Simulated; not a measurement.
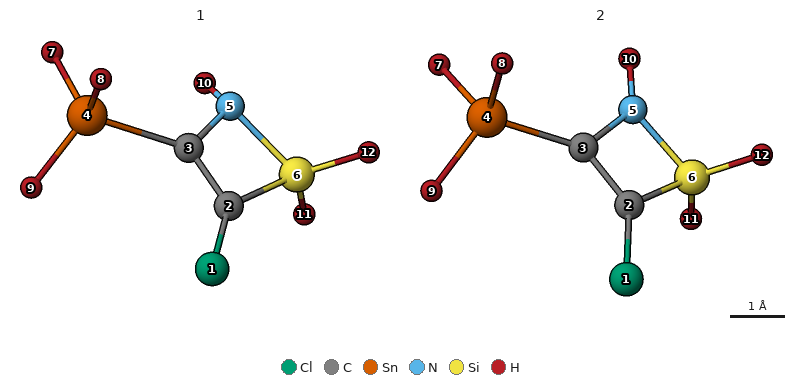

Two geometries of C$_{2}$H$_{6}$ClNSiSn, drawn at one scale. One is the start of a relaxation, the other its converged end. Style: ball-and-stick. Shown at a tilt.

These are results of an electronic-structure code, RKS BHLYP-D4/def2-SVP, not measurements. Set-up: no spin polarisation; force threshold 0.015 eV/Å; at most 40 steps.

Question: Which of the two is the end point?

Answer: Structure 1 is the relaxed one. The run was meant to prepare an end point of a later path (torsion) calculation, from a guessed geometry; whether the relaxed structure still is that end point isn't judged here. The energy falls by 121.1 kJ/mol in 14 accepted moves (17 points after the start). Largest force component: 4.8 eV/Å at the start, 0.0069 eV/Å at the end. The line search rejected the trial steps at points 9, 12, 14 of the run, counted from 0. H10 moves most after the best rigid fit: 0.68 Å. By element the largest moves are H 0.68 Å, Cl 0.39 Å, Si 0.10 Å, C 0.10 Å, N 0.09 Å, Sn 0.07 Å. Among the contacts that change: C3–Sn4 2.027 → 2.152 Å, C2–Si6 1.737 → 1.853 Å, N5–Si6 1.676 → 1.775 Å, C3–N5 1.508 → 1.422 Å. Among the angles between lasting bonds that change: C3–N5–H10 133.0° → 118.2°, Cl1–C2–Si6 131.8° → 143.6°, H11–Si6–H12 120.1° → 109.1°. Cost: 87 s on 2 threads of Intel(R) Xeon(R) Platinum 8488C (Sapphire Rapids) (shared host), peak memory 0.45 GiB.
